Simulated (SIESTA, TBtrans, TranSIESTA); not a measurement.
# Transport through two Ir(100) faces with their outer planes 2.6 Å apart, first of a series, part 4 of 4

Aim: the trend of the conductance over a series that starts from two Ir(100) faces with their outer planes 2.6 Å apart. The current runs along the third cell vector; the first and last atoms are layers of the leads.

SIESTA 5.4.2, TranSIESTA 5.4.2 and TBtrans 5.4.2; LDA, numerical atomic orbitals (SZP), PseudoDojo norm-conserving files converted to PSML; Green functions with half-infinite leads (the session's first sound run).

So far, conductance (G₀): step 4 (transmission at zero bias, case gap 2.6 Å) 1.20; step 6 (another cell, case gap 3.1 Å) 0.771; step 8 (another cell, case gap 3.6 Å) 0.586; step 10 (another cell, case gap 4.1 Å) 0.362; step 12 (another cell, case gap 4.6 Å) 0.118.

## (13) Self-consistent junction, 0 V, case gap 5.2 Å

This step: LDA, numerical atomic orbitals (SZP), PseudoDojo norm-conserving files converted to PSML; open system by non-equilibrium Green functions (TranSIESTA 5.4.2).

Changed here: gap 5.2 Å.

DEV.fdf

```
SystemLabel DEV
NumberOfAtoms 12
NumberOfSpecies 1
%block ChemicalSpeciesLabel
  1 77 Ir
%endblock ChemicalSpeciesLabel
LatticeConstant 1.0 Ang
%block LatticeVectors
  2.736503 0.000000 0.000000
  0.000000 2.736503 0.000000
  0.000000 0.000000 26.485000
%endblock LatticeVectors
AtomicCoordinatesFormat Ang
%block AtomicCoordinatesAndAtomicSpecies
  0.000000 0.000000 0.967500 1
  1.368252 1.368252 2.902500 1
  0.000000 0.000000 4.837500 1
  1.368252 1.368252 6.772500 1
  0.000000 0.000000 8.707500 1
  1.368252 1.368252 10.642500 1
  0.000000 0.000000 15.842500 1
  1.368252 1.368252 17.777500 1
  0.000000 0.000000 19.712500 1
  1.368252 1.368252 21.647500 1
  0.000000 0.000000 23.582500 1
  1.368252 1.368252 25.517500 1
%endblock AtomicCoordinatesAndAtomicSpecies
XC.Functional LDA
XC.Authors PW92
PAO.BasisSize SZP
PAO.EnergyShift 0.01 Ry
PAO.SplitNorm 0.15
Mesh.Cutoff 300 Ry
ElectronicTemperature 300 K
Spin non-polarized
MaxSCFIterations 200
SCF.MustConverge true
SCF.DM.Tolerance 0.002
SCF.H.Tolerance 0.03 eV
TS.SCF.DM.Tolerance 0.0001
TS.SCF.H.Tolerance 2.205e-04 Ry
SCF.Mixer.Method Pulay
SCF.Mixer.Weight 0.05
SCF.Mixer.History 10
WriteMullikenPop 1
%block kgrid.MonkhorstPack
  10 0 0 0.0
  0 10 0 0.0
  0 0 2 0.0
%endblock kgrid.MonkhorstPack
%block TS.Elecs
  Left
  Right
%endblock TS.Elecs
%block TS.Elec.Left
  HS ELEC.TSHS
  DM-init bulk
  chemical-potential Left
  semi-inf-direction -A3
  electrode-position 1
  bulk true
  Eta 0.0001 eV
  Out-of-core true
  tbt.Out-of-core false
%endblock TS.Elec.Left
%block TS.Elec.Right
  HS ELEC.TSHS
  DM-init bulk
  chemical-potential Right
  semi-inf-direction +A3
  electrode-position end -1
  bulk true
  Eta 0.0001 eV
  Out-of-core true
  tbt.Out-of-core false
%endblock TS.Elec.Right
%block TS.ChemPots
  Left
  Right
%endblock TS.ChemPots
%block TS.ChemPot.Left
  mu V/2
  contour.eq
    begin
      C-Left
      T-Left
    end
%endblock TS.ChemPot.Left
%block TS.Contour.C-Left
  part circle
  from -120.0 eV + V/2 to -10 kT + V/2
  points 40
  method g-legendre
%endblock TS.Contour.C-Left
%block TS.Contour.T-Left
  part tail
  from prev to inf
  points 10
  method g-fermi
%endblock TS.Contour.T-Left
%block TS.ChemPot.Right
  mu -V/2
  contour.eq
    begin
      C-Right
      T-Right
    end
%endblock TS.ChemPot.Right
%block TS.Contour.C-Right
  part circle
  from -120.0 eV - V/2 to -10 kT - V/2
  points 40
  method g-legendre
%endblock TS.Contour.C-Right
%block TS.Contour.T-Right
  part tail
  from prev to inf
  points 10
  method g-fermi
%endblock TS.Contour.T-Right
TS.Elecs.Neglect.Principal true
TS.Contours.Eq.Pole 2.5 eV
%block TS.Contours.nEq
  neq
%endblock TS.Contours.nEq
%block TS.Contour.nEq.neq
  part line
  from -|V|/2 - 5 kT to |V|/2 + 5 kT
  delta 0.02 eV
  method mid-rule
%endblock TS.Contour.nEq.neq
Diag.ParallelOverK true
SaveElectrostaticPotential true
DM.UseSaveDM true
SolutionMethod transiesta
TS.Voltage 0 eV
TS.SCF.dQ.Converge false
TS.Contours.nEq.Eta 0.005 eV
```

Started as:

```sh
OMP_NUM_THREADS=1 mpirun -n 4 siesta DEV.fdf > s5.scf0.out
```

Output:

```text
[...]
initatomlists: Number of atoms, orbitals, and projectors:     12   156   384
siesta: k-grid: Number of k-points = 116
ts: Voltage                                         =    0.0000 Volts
Attempting to read DM, EDM from TSDE file... Failed...
Attempting to read DM from file... Failed...
InitMesh: MESH = 30 x 30 x 288 = 259200
[...]
iscf     Eharris(eV)        E_KS(eV)     FreeEng(eV)     dDmax    Ef(eV) dHmax(eV)
[...]
ts-scf:    9   -45813.527478   -45813.582882   -45813.582882  0.002367 -1.466723  0.004879
[...]
ts-scf:   11   -45813.595802   -45813.582783   -45813.582783  0.000555 -1.466723  0.014728
ts-q:    66.967    66.958     1.036    66.958     1.036 -0.353E-02
ts-scf:   12   -45813.582486   -45813.582666   -45813.582666  0.000044 -1.466723  0.003000
[...]
SCF Convergence by DM+H criterion
max |DM_out - DM_in|         :     0.0000440532
max |H_out - H_in|      (eV) :     0.0029999075
     Q(TS) - Q(dev)          :    -0.0035292079
SCF cycle converged after 12 iterations
Total charge                  [Q]  :    203.99647
Excess charge                [dQ]  : -3.52921E-03
siesta:         Total =  -37510.069237
siesta:         Fermi =      -1.466723
Job completed
```

Elapsed: 39 s, on 4 MPI ranks of Arm Neoverse V2, shared host; peak memory 0.74 GiB.

The potential energy less E_F, planar mean oscillates, so the rows of the table below give means over windows of 1.93 Å about each position, cut where the curve ends. Its maxima inside the range that stand out by 2 % of the span (Å: eV): 1.9: -4.57, 3.9: -4.59, 5.8: -4.62, 7.7: -4.62, 9.7: -4.39, 13.2: 3.44, 16.8: -4.39, 18.8: -4.62, 20.7: -4.62, 22.6: -4.59, 24.6: -4.57. Its minima: 1.0: -33.1, 2.9: -33.1, 4.9: -33.2, 6.8: -33.2, 8.7: -33.1, 10.7: -32.6, 15.8: -32.6, 17.7: -33.1, 19.7: -33.2, 21.6: -33.2, 23.5: -33.1, 25.5: -33.1.

Electrostatic, planar mean. Table of potential energy less E_F, planar mean by z; means over each step:

```
z (Å)  potential energy less E_F, planar mean (eV)
 0.96                                        -17.5
 2.90                                        -17.5
 4.83                                        -17.5
 6.76                                        -17.6
 8.69                                        -17.5
10.62                                        -16.5
12.55                                         2.88
14.48                                       -0.251
16.41                                        -17.1
18.34                                        -17.5
20.27                                        -17.5
22.20                                        -17.5
24.13                                        -17.5
26.06                                        -21.7
```

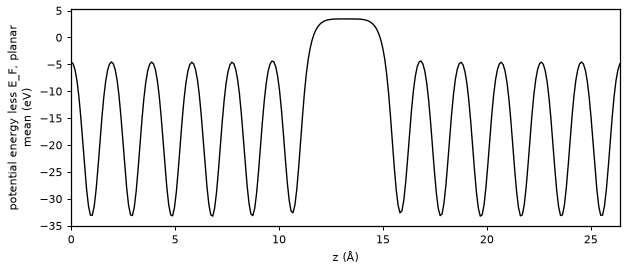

Potential energy less E_F, planar mean against z.

The open region is not held to a fixed charge; it ends 0.0035 electron under neutrality, which is small. The largest force on an atom between the electrode layers and over 3 Å from them is 2.6 eV/Å, so this geometry lies well off its minimum at this level.

## (14) Transmission at zero bias, case gap 5.2 Å

This step: LDA, numerical atomic orbitals (SZP), PseudoDojo norm-conserving files converted to PSML; open system by non-equilibrium Green functions (TBtrans 5.4.2).

TBT.fdf

```
TS.Voltage 0 eV
%block TBT.k
  18 0 0 0.0
  0 18 0 0.0
  0 0 1 0.0
%endblock TBT.k
%block TBT.Contour.line
  from -1.02 eV to 1.02 eV
  delta 0.04 eV
  method mid-rule
%endblock TBT.Contour.line
TBT.T.Bulk true
TBT.DOS.Gf true
TBT.T.Eig 0
TBT.Elecs.Eta 0.0001 eV
%include DEV.fdf
```

Started as:

```sh
OMP_NUM_THREADS=1 mpirun -n 4 tbtrans TBT.fdf > s5.tbt0.out
```

Output:

```text
[set-up: chosen lines alone; mixer, timer, moment and ruler lines and repeats of a warning are left out throughout]
                           *  WELCOME TO TBtrans  *
reinit: Reading from file TBT.fdf
reinit: System Label: DEV
tbt: Number of transport k-points = 164
tbt: Electronic temperature (reference)             =  300.0000 K
tbt: No applied bias
tbt:           >> Electrodes <<
tbt: >> Left
tbt:   Chemical shift                               =    0.000000 eV
tbt:   Electronic temperature                       =  300.000000 K
[...]
tbt:   Chemical shift                               =    0.000000 eV
tbt:   Electronic temperature                       =  300.000000 K
tbt:   Electrode self-energy imaginary Eta          =  0.1000E-03 eV
ts:              >> TBtrans contour <<
 Left principal cell is perfect!
 Right principal cell is perfect!
Region (4): [A]-device
  [ 5 -- 8 ]
  [ 1 -- 4 ]
  [ 5 -- 6 ]
  [ 9 -- 12 ]
  [ 7 -- 8 ]
Region (4): [TRI] device region
tbt: [memory] sum of electrode and sparse: 3.459 MB
tbt: Estimated file size of DEV.TBT.nc: 5.081 MB
[...]
Currents (ensure entire Fermi function window):
Left -> Right, V [V] / I [A]:  0.00000     V /  0.00000     A
Left -> Right, V [V] / P [W]:  0.00000     V /  0.00000     W
```

The job ended after 36 s (4 MPI ranks; peak memory 0.21 GiB).

One spin. The transmission by energy, zero at the Fermi level:

```
energy (eV)  transmission
     -1.000       0.00290
     -0.880       0.00579
     -0.760       0.00530
     -0.640       0.00526
     -0.560        0.0168
     -0.520       0.00634
     -0.440        0.0213
     -0.400       0.00795
     -0.280       0.00503
     -0.160       0.00384
     -0.040       0.00501
      0.000       0.00925
      0.040       0.00758
      0.160       0.00333
      0.280       0.00310
      0.400       0.00672
      0.520       0.00394
      0.640       0.00316
      0.760       0.00239
      0.880       0.00259
      1.000       0.00254
```

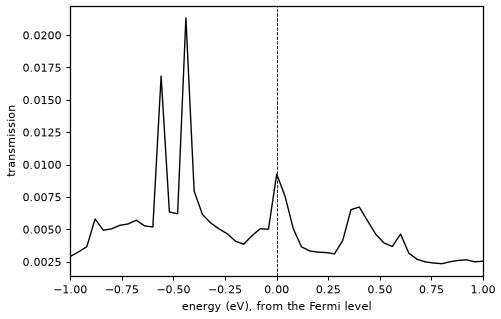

Transmission, plotted against energy.

The conductance is 0.00696 G0, 0.0058 times that of the case gap 2.6 Å. That is a thermal mean; T at the Fermi level itself gives 0.00925 G0, and T(E) is not smooth near it. Per area that is a resistance of 0.139 Ω µm².

## (15) Comparing the runs

Results by setting:

```
     case  conductance (G₀)
gap 2.6 Å             1.196
gap 3.1 Å            0.7708
gap 3.6 Å            0.5862
gap 4.1 Å            0.3618
gap 4.6 Å            0.1175
gap 5.2 Å          0.006959
```

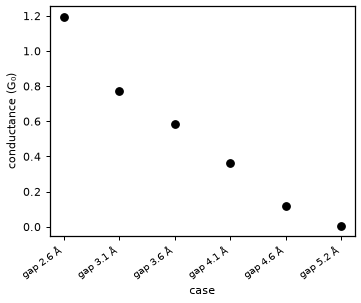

The series as plots.

The runs together. Transmission against energy, zero at the Fermi level:

```
energy (eV)  gap 2.6 Å  gap 3.1 Å  gap 3.6 Å  gap 4.1 Å  gap 4.6 Å  gap 5.2 Å
     -1.000      0.771      0.395      0.296      0.262      0.111    0.00290
     -0.800      0.876      0.570      0.409      0.317      0.157    0.00503
     -0.600      0.983      0.591      0.392      0.273      0.139    0.00518
     -0.400      0.907      0.551      0.424      0.316      0.163    0.00795
     -0.200      0.990      0.633      0.485      0.377      0.150    0.00408
      0.000       1.19      0.765      0.580      0.348      0.117    0.00925
      0.040       1.24      0.813      0.593      0.384      0.120    0.00758
      0.200       1.35      0.920      0.627      0.320     0.0966    0.00323
      0.400       1.30      0.851      0.574      0.294     0.0892    0.00672
      0.440       1.33      0.855      0.571      0.293     0.0880    0.00566
      0.600       1.22      0.805      0.550      0.273     0.0865    0.00463
      0.720       1.35      0.836      0.503      0.258     0.0731    0.00248
      0.800       1.22      0.716      0.451      0.230     0.0691    0.00234
      1.000      0.944      0.632      0.420      0.228     0.0713    0.00254
```

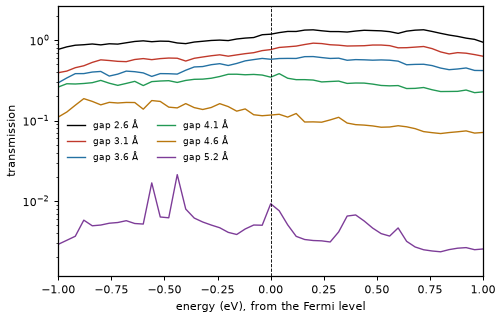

Transmission against energy.

## (16) Trend over the series

This step: conductance over a series of junctions (SIESTA post-processed).

The members are gathered to read the trend.

Table of conductance by gap:

```
gap (Å)  conductance (G0 = 2e²/h, a cell)
   2.60                              1.20
   3.10                             0.771
   3.60                             0.586
   4.10                             0.362
   4.60                             0.118
   5.20                           0.00696
```

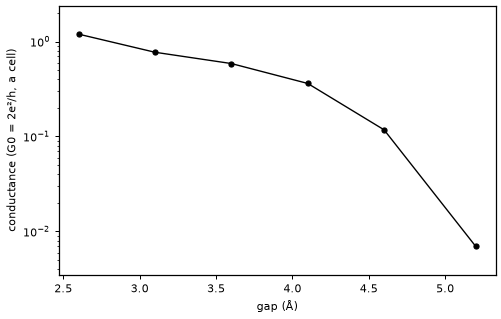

Conductance, plotted against gap.

## (17) Summary of results

* conductance, gap 2.6 Å: 1.20 G₀
* conductance, gap 5.2 Å: 0.00696 G₀

**Reading.** The conductance goes from 1.20 to 0.00696 G0 as the gap goes from 2.6 to 5.2 Å, falling at every step. Past the first member it decays as exp(−βx) with β = 2.15 per Å on average, but the local slope grows steadily, from 0.55 to 4.7. By hand from the second and last members: ln(0.771 / 0.00696) / (5.2 − 3.1) = 2.24. At the widest members the two faces are nearly out of reach of each other's confined orbitals, so the last points fall too fast. In the case gap 2.6 Å the junction passes 59 % of what the lead's channels allow. The geometry stands as built, unrelaxed; at zero bias the first case bears forces up to 0.66 eV/Å on atoms away from the electrode layers. In the case gap 5.2 Å T(E) doesn't run one way near the Fermi level; it lies from 0.0050 to 0.0093 within 0.08 eV. The transverse mesh and the energy step were not refined, so the conductance is not shown to be converged. TranSIESTA warns that the electrodes have fewer than the 20 k-points along the current that it recommends. Spin-orbit coupling is left out. Of the session's 19 records, 5 are not shown: repeated electrode runs and relaxations, cycles of the same form as earlier ones, some side tests of settings, or summaries that rest on unsound runs.

[Logs are printed without paths, hosts, clocks, repeated set-up lines and the standing remarks that a program may print on its own settings, such as how far it seeks lower states.]

[Hosts, paths, dates, database ids (printed as entryN), source tags and the programs' standing remarks are cut or masked in the printed files.]

[The hand estimate by Mott's formula is printed only where it lies within 25 % of the full integral.]
